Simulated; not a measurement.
The calculation's input:

```
crystal:
  periodic: [false, false, false]
  atoms:
    - {symbol: Si, position_ang: [-2.915540, -0.713304, -1.483602]}
    - {symbol: Si, position_ang: [-2.913435, 1.486611, 0.715338]}
    - {symbol: Si, position_ang: [-0.721339, -0.721393, -3.700986]}
    - {symbol: Si, position_ang: [-0.717895, -2.914826, -1.482571]}
    - {symbol: Si, position_ang: [-0.705233, -0.704049, 0.705571]}
    - {symbol: Si, position_ang: [1.481990, -2.915564, 0.716449]}
    - {symbol: Si, position_ang: [1.486975, -0.714930, -1.487759]}
    - {symbol: Si, position_ang: [1.484918, -0.714305, 2.914682]}
    - {symbol: Si, position_ang: [-0.712291, 1.487686, -1.488253]}
    - {symbol: Si, position_ang: [-0.717802, 3.702360, 0.718503]}
    - {symbol: Si, position_ang: [1.489202, 1.487132, 0.711994]}
    - {symbol: Si, position_ang: [-0.712924, 1.486319, 2.914268]}
    - {symbol: Si, position_ang: [3.701171, -0.723272, 0.719354]}
    - {symbol: C, position_ang: [-1.802814, -1.800704, -2.573243]}
    - {symbol: C, position_ang: [-1.820985, 0.390482, -0.389069]}
    - {symbol: C, position_ang: [-1.798498, 2.576328, 1.800299]}
    - {symbol: C, position_ang: [0.361320, 0.360139, -2.577577]}
    - {symbol: C, position_ang: [0.387875, -1.821705, -0.388580]}
    - {symbol: C, position_ang: [0.390299, 0.390101, 1.820889]}
    - {symbol: C, position_ang: [2.573309, -1.802011, 1.801195]}
    - {symbol: C, position_ang: [2.577754, 0.359370, -0.362263]}
    - {symbol: C, position_ang: [0.363332, 2.577141, -0.362752]}
    - {symbol: H, position_ang: [-3.805863, 0.150964, -2.342081]}
    - {symbol: H, position_ang: [-3.796843, -1.576466, -0.615156]}
    - {symbol: H, position_ang: [-3.793990, 0.619082, 1.580186]}
    - {symbol: H, position_ang: [-3.804448, 2.344940, -0.148366]}
    - {symbol: H, position_ang: [-1.584328, 0.141871, -4.587594]}
    - {symbol: H, position_ang: [0.141113, -1.586072, -4.586752]}
    - {symbol: H, position_ang: [-1.583088, -3.793527, -0.613489]}
    - {symbol: H, position_ang: [0.144570, -3.807781, -2.340119]}
    - {symbol: H, position_ang: [-1.577586, -1.574959, 1.578402]}
    - {symbol: H, position_ang: [0.612781, -3.794340, 1.581427]}
    - {symbol: H, position_ang: [2.339015, -3.808347, -0.146716]}
    - {symbol: H, position_ang: [2.357735, -1.587956, -2.359581]}
    - {symbol: H, position_ang: [0.616481, -1.576814, 3.796634]}
    - {symbol: H, position_ang: [2.344432, 0.149500, 3.804465]}
    - {symbol: H, position_ang: [-1.583834, 2.359492, -2.360509]}
    - {symbol: H, position_ang: [-1.581586, 4.587725, -0.145237]}
    - {symbol: H, position_ang: [0.145521, 4.589267, 1.581110]}
    - {symbol: H, position_ang: [2.362002, 2.358837, 1.583085]}
    - {symbol: H, position_ang: [-1.577168, 0.619057, 3.795689]}
    - {symbol: H, position_ang: [0.151692, 2.344438, 3.804604]}
    - {symbol: H, position_ang: [4.585319, -1.588536, -0.144155]}
    - {symbol: H, position_ang: [4.589291, 0.138802, 1.581956]}
    - {symbol: H, position_ang: [-2.451975, -2.448996, -3.204302]}
    - {symbol: H, position_ang: [-2.446394, 3.208538, 2.448742]}
    - {symbol: H, position_ang: [1.006149, 1.003850, -3.219051]}
    - {symbol: H, position_ang: [3.204429, -2.450647, 2.449959]}
    - {symbol: H, position_ang: [3.219135, 1.002963, -1.007306]}
    - {symbol: H, position_ang: [1.008046, 3.217459, -1.007735]}
basis:
  gaussian: {orbitals: def2-TZVP, fitting: {mean_field: def2-universal-jkfit}, initial_orbitals: start.molden}
hamiltonian: {xc: pbe0, dispersion: d4}
scf: {omitted_lower_state_checks: [starts]}
output: {forces: true, orbitals: {seedname: orbitals}}
```

Command:

```sh
dft run in.yaml --threads 2 --pin off --events-out ev --progress --plain --max-ram 32768MiB --backend cuda --devices 0, --max-vram 18GiB
```

Geometry: PBE-D4/def2-SVP; not at a stationary point (largest force 0.5 eV/Å).

All numbers below come from RKS PBE0-D4/def2-TZVP.

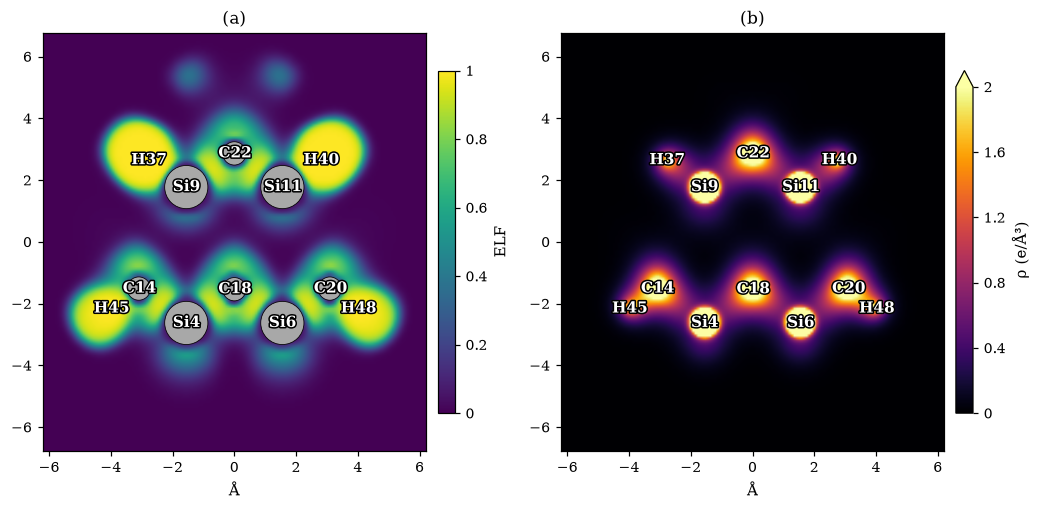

C9H28Si13 (Si13C9 zinc blende ring sphere). (a) ELF; (b) electron density on the plane of atoms Si9, C22 and Si11. Grey discs cover the atomic cores in the ELF map.

Interpret the plot.

Answer. The plane passes through Si, C and H nuclei. C–Si (1.90 Å): ρ is about 0.89 e/Å³ halfway; the ELF peaks at about 0.95 between the atoms; a covalent bond. C–H (1.11 Å): the density is about 1.8 e/Å³ at the midpoint; the ELF climbs to about 1 towards the hydrogen, as it does in any bond to H (a covalent bond by its length). Si–H (1.51 Å): ρ is about 0.79 e/Å³ halfway; the ELF climbs to about 1 towards the hydrogen.

Time and hardware: the PBE0-D4/def2-TZVP single point behind this (50 atoms in its input) needed 21 s (wall time) on one NVIDIA H100 GPU, with 2 threads of AMD EPYC 7R13. The host and GPU were shared, so the time is rough. The program was a development build.
